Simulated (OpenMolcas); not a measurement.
## MoCl2O2: single-point calculation (part 1 of 2)

MoCl2O2, multiplicity 3, SMILES O=[Mo](=O)(Cl)Cl, computed with MC-PDFT (tBLYP)/ANO-RCC-VDZ, DKH2 (OpenMolcas 26.06).

The geometry is that of the parent species in another charge or spin state. The geometry comes from this level: PBE0-D4/def2-TZVP.

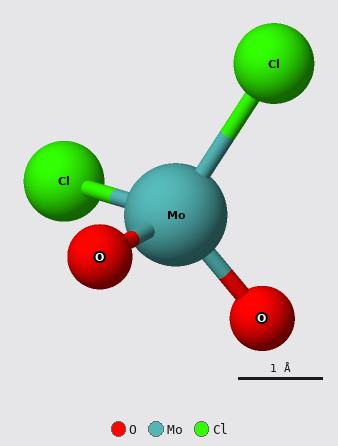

The input geometry (ball-and-stick view, seen at a tilt). Sticks mark near contacts.

## The input
```
&GATEWAY
 Coord
 5
 angstrom
 O        0.160790      -0.193810       1.710330
 Mo       0.067390      -0.061640       0.055230
 O        1.227030      -1.074450      -0.573270
 Cl      -1.960190      -0.720580      -0.637400
 Cl       0.504990       2.050480      -0.554890
 Basis=ANO-RCC-VDZ
 Group=NoSym
 RICD

&SEWARD

&RASSCF
 FileOrb=$CurrDir/step2.RasOrb
 Spin=3
 Nactel=2 0 0
 Inactive=45
 Ras2=5
 OrbListing=Nothing

&MCPDFT
 KSDFT=T:BLYP
```

Machine: 1 thread of Intel Xeon (Granite Rapids), 64 GiB of memory available, shared host.

Run as:
```bash
export MOLCAS_MEM=1860
pymolcas step6.input > step6.log
```

## What the program printed
```
--- Start Module: gateway ---

                                              &GATEWAY

                       available to each process: 1.9 GB of memory, 1 thread

++    Symmetry information:
      ---------------------

                    Character Table for C1

                             E
                    a        1  x, y, xy, Rz, z, xz, Ry, yz, Rx, I
--

++    Basis set information:
      ----------------------

      Basis set label: O.ANO-RCC...3S2P.

      Electronic valence basis set:
      ------------------
      Associated Effective Charge   8.000000 au
      Associated Actual Charge      8.000000 au
      Nuclear Model: Point charge

      Shell  nPrim  nBasis  Cartesian Spherical Contaminant
         s      14       3        X
         p       9       2        X

      Basis set label: MO.ANO-RCC...6S5P3D.

      Electronic valence basis set:
      ------------------
      Associated Effective Charge  42.000000 au
      Associated Actual Charge     42.000000 au
      Nuclear Model: Point charge

      Shell  nPrim  nBasis  Cartesian Spherical Contaminant
         s      21       6        X
         p      18       5        X
         d      13       3                 X

      Basis set label: O.ANO-RCC...3S2P.

      Electronic valence basis set:
      ------------------
      Associated Effective Charge   8.000000 au
      Associated Actual Charge      8.000000 au
      Nuclear Model: Point charge

      Shell  nPrim  nBasis  Cartesian Spherical Contaminant
         s      14       3        X
         p       9       2        X

      Basis set label: CL.ANO-RCC...4S3P.

      Electronic valence basis set:
      ------------------
      Associated Effective Charge  17.000000 au
      Associated Actual Charge     17.000000 au
      Nuclear Model: Point charge

      Shell  nPrim  nBasis  Cartesian Spherical Contaminant
         s      17       4        X
         p      12       3        X
--

++    Molecular structure info:
      -------------------------

                    ************************************************
                    **** Cartesian Coordinates / bohr, angstrom ****
                    ************************************************

     Center  Label                x              y              z                     x              y              z
        1      O1               0.303849      -0.366248       3.232055              0.160790      -0.193810       1.710330
        2      MO2              0.127349      -0.116483       0.104370              0.067390      -0.061640       0.055230
        3      O3               2.318751      -2.030416      -1.083323              1.227030      -1.074450      -0.573270
        4      CL4             -3.704222      -1.361699      -1.204511             -1.960190      -0.720580      -0.637400
        5      CL5              0.954293       3.874846      -1.048590              0.504990       2.050480      -0.554890

                    ***************************************
                    *    InterNuclear Distances / bohr    *
                    ***************************************

               1 O1            2 MO2           3 O3            4 CL4           5 CL5
    1 O1       0.000000
    2 MO2      3.142603        0.000000
    3 O3       5.044975        3.142610        0.000000
    4 CL4      6.061244        4.236115        6.061194        0.000000
    5 CL5      6.060848        4.236019        6.060946        7.010526        0.000000

                    *******************************************
                    *    InterNuclear Distances / angstrom    *
                    *******************************************

               1 O1            2 MO2           3 O3            4 CL4           5 CL5
    1 O1       0.000000
    2 MO2      1.662994        0.000000
    3 O3       2.669686        1.662998        0.000000
    4 CL4      3.207472        2.241655        3.207446        0.000000
    5 CL5      3.207263        2.241605        3.207315        3.709810        0.000000
--

            Nuclear Potential Energy            694.60332581 au

--- Stop Module: gateway /rc=_RC_ALL_IS_WELL_ ---
--- Module gateway spent 4 seconds ---

--- Start Module: seward ---

                                              &SEWARD

                       available to each process: 1.9 GB of memory, 1 thread

               SEWARD will generate:
                  Multipole Moment integrals up to order  2
                  Kinetic Energy integrals
                  Nuclear Attraction integrals (point charge)
                  One-Electron Hamiltonian integrals
                  Velocity integrals
                  Relativistic Douglas-Kroll-Hess integrals:
                    - Parametrization         : EXP
                    - DKH order of Hamiltonian: 2
                    - DKH order of Properties : 0
                         - multipole moment operators
                         - electric potential operators
                         - contact operators
                  Orbital angular momentum around ( -0.2089   0.1909  -0.1711 )
                  Velocity quadrupole around ( -0.2089   0.1909  -0.1711 )
                  Atomic mean-field integrals
                  RI decomposed two-electron repulsion integrals stored Cholesky style
                   - acCD auxiliary basis
                   - CD Threshold:   1.00E-04

                   Integrals are discarded if absolute value <: 1.00E-14
                   Integral cutoff threshold is set to       <: 1.00E-16

            Nuclear Potential Energy            694.60332581 au

      Basis set specifications :
      Symmetry species         a
      Basis functions           80

--- Stop Module: seward /rc=_RC_ALL_IS_WELL_ ---
--- Module seward spent 2 seconds ---

--- Start Module: rasscf ---

                                              &RASSCF

                       available to each process: 1.9 GB of memory, 1 thread

      Header of the ONEINT file:
      --------------------------

      OrdInt status: non-squared

      Cartesian coordinates in angstrom:
      -----------------------------------------------------
      No.  Label        X            Y            Z
      -----------------------------------------------------
       1   O1         0.16079000  -0.19381000   1.71033000
       2   MO2        0.06739000  -0.06164000   0.05523000
       3   O3         1.22703000  -1.07445000  -0.57327000
       4   CL4       -1.96019000  -0.72058000  -0.63740000
       5   CL5        0.50499000   2.05048000  -0.55489000
      -----------------------------------------------------
      Nuclear repulsion energy =  694.60332581

++    Wave function specifications:
      -----------------------------

      Number of closed shell electrons          90
      Number of electrons in active shells       2
      Max number of holes in RAS1 space          0
      Max nr of electrons in RAS3 space          0
      Number of inactive orbitals               45
      Number of active orbitals                  5
      Number of secondary orbitals              30
      Spin quantum number                      1.0
      State symmetry                             1
--

++    Orbital specifications:
      -----------------------

      Symmetry species                           1
                                                 a
      Frozen orbitals                            0
      Inactive orbitals                         45
      Active orbitals                            5
      RAS1 orbitals                              0
      RAS2 orbitals                              5
      RAS3 orbitals                              0
      Secondary orbitals                        30
      Deleted orbitals                           0
      Number of basis functions                 80
--

++    CI expansion specifications:
      ----------------------------

      Number of CSFs                            10
      Number of determinants                    10
      Number of root(s) required                 1
      Root chosen for geometry opt.              1
      CI root used                               1

      highest root included in the CI            1
      max. size of the explicit Hamiltonian     10
--

++    Optimization specifications:
      ----------------------------

      RASSCF algorithm: LK RI/DF
      Maximum number of macro iterations       200
      Maximum number of SX iterations          100
      Threshold for RASSCF energy            1.000E-08
      Threshold for max MO rotation          1.000E-01
      Threshold for max BLB element          1.000E-04
      Level shift parameter                  5.000E-01
      Make Quasi-Newton update
--

      The MO-coefficients are taken from the file:
      step2.RasOrb
      Title: RASSCF average (pseudo-natural) orbitals

      Total molecular charge    0.00

      ************************************************************************************************************************
      *                                            Wave function control section                                             *
      ************************************************************************************************************************

                                         RASSCF iterations: Energy and convergence statistics
                                         ----------------------------------------------------

          iter iter root      energy       change     param      element    value   shift minimum  type update hh:mm:ss
 Nr of preliminary CI iterations:   1
      Total energies have been shifted. Add                -5000.00 au
        1   1   24    1  -117.20204258    0.00E+00  -1.79E-02   35  49 1  3.46E-02*  0.50   0.00    SX    NO    0:00:00
        2   1   16    1  -117.20777709   -5.73E-03* -9.64E-03   39  48 1 -2.01E-02*  0.48   0.00    SX    NO    0:00:00
        3   1   15    1  -117.20882226   -1.05E-03*  5.57E-03   38  52 1  1.33E-02*  0.47   0.00    SX    NO    0:00:00
        4   1   14    1  -117.20926424   -4.42E-04*  5.29E-03   39  48 1 -1.16E-02*  0.47   0.00    SX    NO    0:00:00
        5   1   13    1  -117.20950003   -2.36E-04*  4.17E-03   38  52 1  6.99E-03*  0.47   0.93    QN   YES    0:00:00
        6   1   14    1  -117.20969536   -1.95E-04*  6.06E-03   38  52 1  4.40E-03*  0.47   2.50    LS   YES    0:00:00
        7   1   14    1  -117.20984948   -1.54E-04*  5.00E-03   39  48 1 -2.07E-03*  0.47   1.46    QN   YES    0:00:00
        8   1   13    1  -117.20990389   -5.44E-05* -2.86E-03   35  49 1 -1.10E-03*  0.47   1.42    QN   YES    0:00:00
        9   1   12    1  -117.20992438   -2.05E-05* -1.49E-03   36  47 1 -7.52E-04*  0.47   1.50    QN   YES    0:00:00
       10   1   14    1  -117.20993211   -7.73E-06*  6.60E-04   36  47 1 -3.33E-04*  0.47   1.36    QN   YES    0:00:00
       11   1   10    1  -117.20993417   -2.05E-06* -4.76E-04   35  49 1  1.71E-04*  0.47   1.48    QN   YES    0:00:00
       12   1   13    1  -117.20993491   -7.44E-07* -4.67E-04   35  49 1  1.33E-04*  0.47   1.44    QN   YES    0:00:00
       13   1    9    1  -117.20993517   -2.57E-07* -5.36E-04   42  48 1  9.33E-05   0.47   1.48    QN   YES    0:00:00
       14   1    9    1  -117.20993529   -1.16E-07* -6.49E-04   39  48 1 -6.30E-05   0.47   1.53    QN   YES    0:00:00
       15   1   12    1  -117.20993536   -7.02E-08* -8.05E-04   36  50 1  3.47E-05   0.47   1.60    QN   YES    0:00:00
       16   1   13    1  -117.20993541   -5.24E-08* -1.11E-03   42  52 1 -3.38E-05   0.47   1.73    QN   YES    0:00:00
       17   1    8    1  -117.20993546   -5.18E-08* -1.96E-03   39  48 1  5.78E-05   0.47   2.01    QN   YES    0:00:00
       18   1    9    1  -117.20993553   -7.43E-08* -3.73E-03   39  48 1  8.13E-05   0.47   2.15    QN   YES    0:00:00
       19   1   10    1  -117.20993566   -1.25E-07* -6.96E-03   42  48 1 -9.90E-05   0.47   2.17    QN   YES    0:00:00
       20   1   10    1  -117.20993587   -2.15E-07* -1.26E-02   42  48 1 -1.61E-04*  0.47   2.18    QN   YES    0:00:00
       21   1   13    1  -117.20993625   -3.76E-07* -2.27E-02   42  48 1 -2.40E-04*  0.47   2.18    QN   YES    0:00:00
       22   1   13    1  -117.20993692   -6.70E-07* -3.96E-02   42  48 1 -3.41E-04*  0.47   2.15    QN   YES    0:00:00
       23   1   11    1  -117.20993810   -1.18E-06* -5.68E-02   42  48 1 -4.63E-04*  0.47   1.85    QN   YES    0:00:00
       24   1   11    1  -117.20993985   -1.75E-06*  5.97E-02   42  48 1 -5.74E-04*  0.47   1.63    QN   YES    0:00:00
       25   1   14    1  -117.20994225   -2.40E-06* -6.38E-02   39  48 1 -6.10E-04*  0.47   1.94    QN   YES    0:00:00
       26   1   15    1  -117.20994592   -3.67E-06*  5.71E-02   39  48 1 -6.56E-04*  0.47   2.03    QN   YES    0:00:00
       27   1   15    1  -117.20994972   -3.80E-06*  4.38E-02   39  48 1 -4.89E-04*  0.47   1.90    QN   YES    0:00:00
       28   1   15    1  -117.20995239   -2.68E-06*  2.79E-02   39  48 1 -2.36E-04*  0.47   1.73    LS   YES    0:00:00
       29   1   16    1  -117.20995296   -5.71E-07* -8.54E-04   37  49 1  2.01E-04*  0.47   1.16    QN   YES    0:00:00
       30   1   15    1  -117.20995380   -8.38E-07* -1.16E-03   38  55 1  1.20E-04*  0.47   2.36    LS   YES    0:00:00
       31   1   15    1  -117.20995422   -4.18E-07* -1.24E-02   42  48 1 -1.12E-04*  0.47   1.01    QN   YES    0:00:00
       32   1   15    1  -117.20995445   -2.32E-07* -1.11E-03   40  50 1  7.39E-05   0.47   1.51    QN   YES    0:00:00
       33   1   14    1  -117.20995466   -2.06E-07*  7.24E-03   37  50 1  5.01E-05   0.47   1.47    QN   YES    0:00:00
       34   1   15    1  -117.20995482   -1.58E-07*  9.88E-03   35  47 1  6.24E-05   0.47   1.75    QN   YES    0:00:00
       35   1   15    1  -117.20995503   -2.16E-07*  1.42E-02   35  47 1  8.54E-05   0.47   2.34    QN   YES    0:00:00
       36   1   15    1  -117.20995545   -4.17E-07*  1.64E-02   39  52 1  1.14E-04*  0.47   2.19    QN   YES    0:00:00
       37   1   16    1  -117.20995614   -6.92E-07*  1.96E-02   39  52 1  1.87E-04*  0.47   2.22    QN   YES    0:00:00
       38   1   16    1  -117.20995731   -1.17E-06* -2.32E-02   39  52 1  2.59E-04*  0.47   2.15    QN   YES    0:00:00
       39   1   16    1  -117.20995913   -1.82E-06* -3.05E-02   39  52 1  2.98E-04*  0.47   2.04    QN   YES    0:00:00
       40   1   16    1  -117.20996158   -2.45E-06* -3.42E-02   35  46 1 -3.35E-04*  0.47   1.85    QN   YES    0:00:00
       41   1   16    1  -117.20996442   -2.84E-06*  3.40E-02   35  46 1 -4.28E-04*  0.47   1.82    QN   YES    0:00:00
       42   1   16    1  -117.20996759   -3.16E-06*  2.99E-02   35  46 1 -4.72E-04*  0.47   1.88    QN   YES    0:00:00
       43   1   16    1  -117.20997103   -3.44E-06*  2.80E-02   35  46 1 -4.55E-04*  0.47   1.92    QN   YES    0:00:00
       44   1   17    1  -117.20997457   -3.54E-06*  3.00E-02   35  46 1 -3.91E-04*  0.47   1.99    QN   YES    0:00:00
       45   1   17    1  -117.20997830   -3.72E-06*  2.99E-02   39  52 1 -3.41E-04*  0.47   1.98    QN   YES    0:00:00
       46   1   17    1  -117.20998175   -3.46E-06*  2.12E-02   38  48 1 -3.01E-04*  0.47   1.85    QN   YES    0:00:00
       47   1   17    1  -117.20998429   -2.54E-06*  1.32E-02   41  49 1  2.27E-04*  0.47   1.72    QN   YES    0:00:00
       48   1   17    1  -117.20998583   -1.54E-06*  7.16E-03   41  49 1  1.90E-04*  0.47   1.70    QN   YES    0:00:00
       49   1   17    1  -117.20998680   -9.65E-07*  5.09E-03   43  49 1  1.36E-04*  0.47   1.70    QN   YES    0:00:00
       50   1   17    1  -117.20998746   -6.66E-07* -4.61E-03   35  49 1  1.07E-04*  0.47   1.66    QN   YES    0:00:00
       51   1   16    1  -117.20998793   -4.66E-07*  8.06E-03   40  51 1 -7.99E-05   0.47   1.61    QN   YES    0:00:00
       52   1   16    1  -117.20998829   -3.61E-07* -4.94E-03   40  47 1  7.58E-05   0.47   1.56    QN   YES    0:00:00
       53   1   16    1  -117.20998866   -3.74E-07*  7.40E-03   40  47 1  1.02E-04*  0.47   1.82    QN   YES    0:00:00
       54   1   17    1  -117.20998922   -5.60E-07*  1.44E-02   43  49 1 -1.23E-04*  0.47   2.35    QN   YES    0:00:00
       55   1   17    1  -117.20999031   -1.08E-06*  2.51E-02   35  49 1 -1.76E-04*  0.47   2.30    QN   YES    0:00:00
       56   1   17    1  -117.20999216   -1.86E-06*  4.03E-02   38  48 1  2.71E-04*  0.47   2.29    QN   YES    0:00:00
       57   1   16    1  -117.20999509   -2.93E-06*  5.02E-02   42  52 1  4.07E-04*  0.47   2.05    QN   YES    0:00:00
       58   1   16    1  -117.20999871   -3.61E-06*  4.60E-02   42  52 1  5.00E-04*  0.47   1.90    QN   YES    0:00:00
       59   1   17    1  -117.21000224   -3.54E-06*  2.87E-02   42  52 1  4.70E-04*  0.47   1.85    QN   YES    0:00:00
       60   1   17    1  -117.21000486   -2.61E-06*  7.49E-03   42  52 1  3.08E-04*  0.47   1.59    QN   YES    0:00:00
       61   1   17    1  -117.21000601   -1.15E-06*  1.09E-03   35  49 1  1.61E-04*  0.47   1.48    QN   YES    0:00:00
       62   1   16    1  -117.21000647   -4.58E-07*  1.62E-03   40  51 1 -8.45E-05   0.47   1.61    QN   YES    0:00:00
```

Run time: the OpenMolcas run behind this (5 atoms in its input) took 19 s of wall time on one thread of Intel Xeon 6975P-C (Granite Rapids). The machine was shared with other jobs.
